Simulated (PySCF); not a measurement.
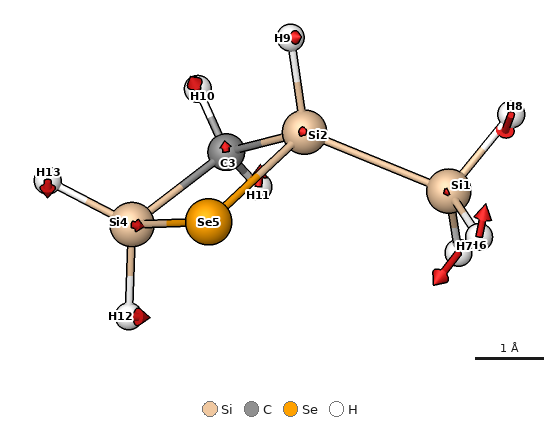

This is a relaxation of CH$_{8}$SeSi$_{3}$. The starting structure is drawn; red arrows show the displacements, at their true length. The two geometries are superimposed by the best rigid fit.

A ball-and-stick model, seen from a free direction.

The start comes from GFN2-xTB. Its atoms were then displaced at random by about 0.01 Å.

These are results of PySCF, PBE0-D3(BJ)/def2-SVP geometry optimisation, gas phase, not measurements. 

**Which element moves most?**

Hydrogen: up to 0.81 Å, against 0.21 Å for silicon.

**What happened in the run?**

After 15 geometry steps the energy has fallen by 0.387 eV. H7 moves most after the best rigid fit: 0.81 Å. By element the largest moves are H 0.81 Å, Si 0.21 Å, C 0.18 Å, Se 0.06 Å. Near-neighbour distances that change, for instance: Si4–H13 1.407 → 1.494 Å, Si2–Se5 2.374 → 2.311 Å, C3–Si4 1.951 → 1.893 Å, Si1–H7 1.443 → 1.496 Å. Bond angles that change, for instance: Si1–Si2–H9 120.1° → 111.7°, Se5–Si2–H9 104.8° → 111.8°, H12–Si4–H13 115.4° → 108.6°. Among other motions, torsion angles change about Si1–Si2 by about 30°. The run took 2.9 min on 1 thread of Arm Neoverse V1, with other jobs on the host.
